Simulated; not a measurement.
**Run report: YTl, single-point calculation**

YTl (Pm-3m, 2 atoms in the cell), computed with DFT PBE, scalar-relativistic, plane waves, PAW, no spin polarisation.

It belongs to a series of runs on one base structure; here: volume 26.996 Å³/atom. Figures and captions count atoms from 1; the log counts them from 0 in places.

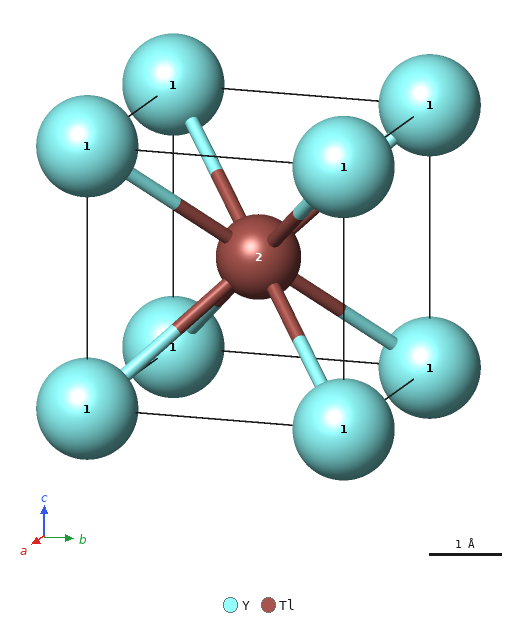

Fig. 1: The structure as given in the input (ball-and-stick view of the cell of the calculation, seen slightly off an axis; atoms are numbered from 1 in the order of the input). An atom can appear more than once, as a periodic image.

### Input file
```yaml
crystal:
  lattice:
    - [3.779586774, 0.0, 0.0]
    - [0.0, 3.779586774, 0.0]
    - [0.0, 0.0, 3.779586774]
  atoms:
    - { symbol: "Y", position: [0.0, 0.0, 0.0] }
    - { symbol: Tl, position: [0.5, 0.5, 0.5] }
basis:
  ecutwfc: 420
  ecutrho_ratio: 4
kpoints:
  mp_grid: { grid: [10, 10, 10] }
hamiltonian:
  xc: pbe
scf:
  occupations: { method: gaussian, width: 0.05 }
output:
  forces: true
  stress: true
  eigenvalues: true
```

Run on 2 threads of Arm Neoverse V2, 24 GiB of memory available, shared host.

Launched with:
```bash
dft run input.yaml --threads 2 --pin off --max-ram 2662MiB --backend cpu --events-out ev --progress --plain --runs-dir out
```

### What the program printed
```
Engine: dft, aarch64-unknown-linux-gnu
Pseudopotentials: kind: paw
Pseudopotential: Y, paw, valence charge 11, recommended cutoff 420 eV (normal), Y.paw
Pseudopotential: Tl, paw, valence charge 13, recommended cutoff 420 eV (normal), Tl.paw
Functional definition: PBE
  parameter kappa = 0.804
  parameter beta = 0.06672455060314922
  exchange = pbe_x(kappa = kappa, mu = beta*pi^2/3)
  correlation = pbe_c(beta = beta)
Crystal: 2 atoms, lattice volume = 53.992 Å³
Basis set: ecut = 420 eV, 1021 PW (Γ), exchange–correlation on 54×54×54 points (8 copies of the dense FFT grid, shifted against one another)
Bands: 16, of which v1, the nominal top of the filled ones, is band 12 counted from 1 (11 counted from 0)
Symmetry: 48 space group operations
Space group: Pm-3m (ITA 221), of the structure as read, at distance tolerance 3.8e-5 Å
k-points: 56 of 1000
Non-local potential: Y, projectors of the file, l = 0: 3, l = 1: 2, l = 2: 2, l = 3: 1
Non-local potential: Tl, projectors of the file, l = 0: 2, l = 1: 2, l = 2: 2, l = 3: 1
PAW form: soft (Blöchl's): semilocal exchange-correlation on the pseudo side does not see the compensation charge
PAW one-centre angular grid: Y, 590 points (default); XC on 64 Gauss nodes
PAW one-centre angular grid: Tl, 590 points (default); XC on 64 Gauss nodes
Initial density: superposition of atomic densities (neutral atoms: chi_scale 0, normalization atom), corrected by the library's trained network
Initial wavefunctions: pseudopotential atomic-orbital guess
Functional: x = pbe(κ = 0.804, μ = 0.2195149727645171), c = pbe(β = 0.06672455060314922)
SCF iter   1: F=—  HF=-15293.576032 eV  |F-HF|=—  |Δ(HF+E_count)|=         —  Δρ=2.05e-3  dr2=5.59e-3  ethr=1.77e-3  ⟨swp⟩=5.8  Hψ=4057  notcnv=0
preconditioner: auto → Kerker (q_TF=auto, 2.383 Å⁻¹)  [metal: Δε(μ)=0.038 eV  Ē_g=14.445 eV  σ=0.050 eV  W_gap=0.39  n_scr=18 (ndim 8)  ℏωp=23.7 eV  f_vac=0.000  D(μ)=1.74/eV (n_scr^D=18)]
SCF iter   2: F=—  HF=-15293.574011 eV  |F-HF|=—  |Δ(HF+E_count)|=   2.02e-3  Δρ=1.11e-3  dr2=1.65e-3  ethr=2.33e-5  ⟨swp⟩=2.5  Hψ=1854  notcnv=0
SCF iter   3: F=—  HF=-15293.573528 eV  |F-HF|=—  |Δ(HF+E_count)|=   4.83e-4  Δρ=2.37e-4  dr2=1.65e-5  ethr=6.87e-6  ⟨swp⟩=2.0  Hψ=1470  notcnv=0
SCF iter   4: F=—  HF=-15293.573527 eV  |F-HF|=—  |Δ(HF+E_count)|=   9.77e-7  Δρ=9.51e-5  dr2=3.03e-6  ethr=6.89e-8  ⟨swp⟩=2.1  Hψ=1278  notcnv=0
SCF iter   5: F=—  HF=-15293.573528 eV  |F-HF|=—  |Δ(HF+E_count)|=   7.14e-7  Δρ=1.63e-5  dr2=1.47e-7  ethr=1.26e-8  ⟨swp⟩=2.0  Hψ=1493  notcnv=0
SCF iter   6: F=-15293.573528 eV  HF=-15293.573528 eV  |F-HF|=1.13e-9  |Δ(HF+E_count)|=   5.13e-8  Δρ=3.00e-6  dr2=6.02e-9  ethr=4.17e-10  ⟨swp⟩=3.9  Hψ=2816  notcnv=0
SCF 1 converged in 6 iterations: F = -15293.573528 eV  dr2 = 6.02e-9
  greatest PAW one-centre occupation: 0.993 electrons in one spin orbital (limit 2), on the Y atom at site 0 (counted from 0), in its partial waves of l = 0
```

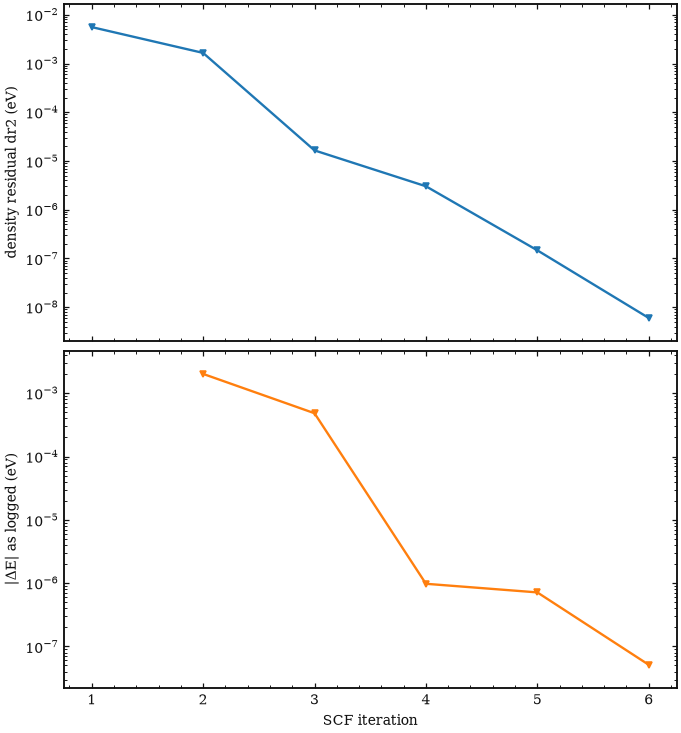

Fig. 2: Convergence of the self-consistent field: density residual dr2 and size of the energy change against the SCF iteration. The residual falls at every step.

```
SCF converged after 6 iterations
Free energy (F): -15293.573528 eV
Harris-Foulkes:  -15293.573528 eV  (|F-HF|=1.13e-9)
Internal energy: -15293.571437 eV  (E = F + TS)
E sigma→0 (E₀):  -15293.572483 eV
Entropy (-TS):   -0.002091 eV (-1.046 meV/atom)
Fermi energy:    11.754655 eV
--- Per-component energies (eV) ---
  E_band       = -76.838338
  E_kinetic    = 641.107858
  E_local      = -1388.407092  (includes V_loc(G=0)·N_el)
  E_nonlocal   = 365.955133
  E_hartree    = 487.595282
  E_xc         = -404.343932
  E_vxc        = -342.015939  (∫ρ·V_xc dr)
  E_paw        = -12991.175706  (= ΣΔE_a)
  E_vpaw       = -328.666797  (= ΣTr[D̂ρ^β])
  E_aug_tail   = 0.000037  (compensation charges beyond the density's cutoff)
  E_ewald      = -2004.303018
  E_smearing   = -0.002091  (= −TS)
  E_closure    = -0.000000  (closes the sum)
  Σ components = -15293.573528   (vs F -15293.573528, Δ=0.00e0)
--- Forces (eV/Å), atoms counted from 1 ---
  atom   1  Y      0.00000000    -0.00000000     0.00000000
  atom   2  Tl     0.00000000    -0.00000000    -0.00000000
  max |Σ_I F_I| component: 4.24e-30 eV/Å
--- Stress (GPa, compression-positive) ---
        1.165328       0.000000       0.000000
        0.000000       1.165328       0.000000
        0.000000       0.000000       1.165328
  P = ⅓ Tr σ = 1.1653 GPa (11.653 kbar)
--- Band table (eV; the first three rows and the last of 56) ---
  k-point 0: bands = ["-31.3522", "-11.2728", "-11.2728", "-11.2728", "0.1208", "0.1208", "0.3480", "0.3480", "0.3480", "2.8925", "11.6530", "11.6530", "14.8369", "14.8369", "14.8369", "15.2002"]
  k-point 1: bands = ["-31.3511", "-11.2929", "-11.2715", "-11.2715", "0.1246", "0.1462", "0.3427", "0.3427", "0.3498", "3.0153", "11.4975", "11.6660", "14.1284", "14.1284", "14.2511", "15.1907"]
  k-point 2: bands = ["-31.3482", "-11.3452", "-11.2680", "-11.2680", "0.1346", "0.2122", "0.3292", "0.3292", "0.3547", "3.3750", "10.7193", "11.7012", "13.4069", "13.4069", "13.9996", "15.1658"]
  k-point 55: bands = ["-31.3183", "-11.4252", "-11.4252", "-11.4252", "0.2122", "0.2122", "0.2122", "0.5670", "0.5670", "7.4836", "9.3500", "9.3500", "9.3500", "15.9159", "15.9159", "15.9159"]
```

### Summary

```csv
quantity,value
outcome,converged
space group (tolerance 0.01 Å),Pm-3m (221)
electrons treated,24
free energy,−15293.5735 eV
Fermi energy,11.755 eV
gap on the k-point mesh,none (metallic)
pressure,1.17 GPa
largest force (length of the vector),under 0.001 eV/Å
wall time,1.1 s (CPU time 2 s)
peak memory,0.34 GiB
```

### Notes

Spin–orbit coupling is left out, which matters for Tl.
